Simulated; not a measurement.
```xyz
10

C    -0.5818   -0.0406    2.3812
C    -0.1285   -0.6660    1.4540
S     0.5242   -1.5183    0.1726
C    -0.0072   -0.3884   -1.2157
N     0.4461    0.9514   -1.1652
H    -0.9912    0.4898    3.2079
H     0.3755   -0.8998   -2.1009
H    -1.0960   -0.4213   -1.2316
H     0.0864    1.4309   -0.3490
H     1.4558    1.0111   -1.1504
```

Geometry: PBE0-D4/def2-TZVP.

Level of theory: RKS PBE0-D4/def2-TZVPP.

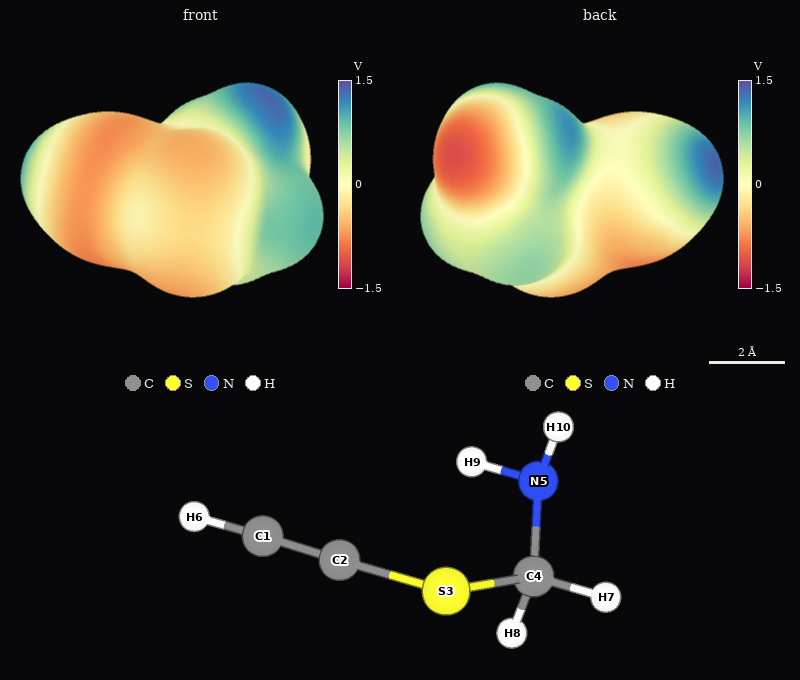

C3H5NS (SMILES C#CSCN). The electrostatic potential painted on the density surface at 0.001 e/bohr³, seen from the front and from behind; red is negative and blue positive. The bare structure is drawn below in the same view.

> Where is the surface potential most negative and most positive?

The most negative region (about −1.1 V) lies over N5, the most positive (about +1.3 V) over H6 and H10. N5 is a likely acceptor of a hydrogen bond.

The PBE0-D4/def2-TZVPP single point behind this (10 atoms in its input) took 3 s (wall time) on 4 threads (processor not recorded). Command: `dft run in.yaml --threads 4 --pin off --events-out ev --progress --plain --max-ram 10444MiB`. The program was a development build.
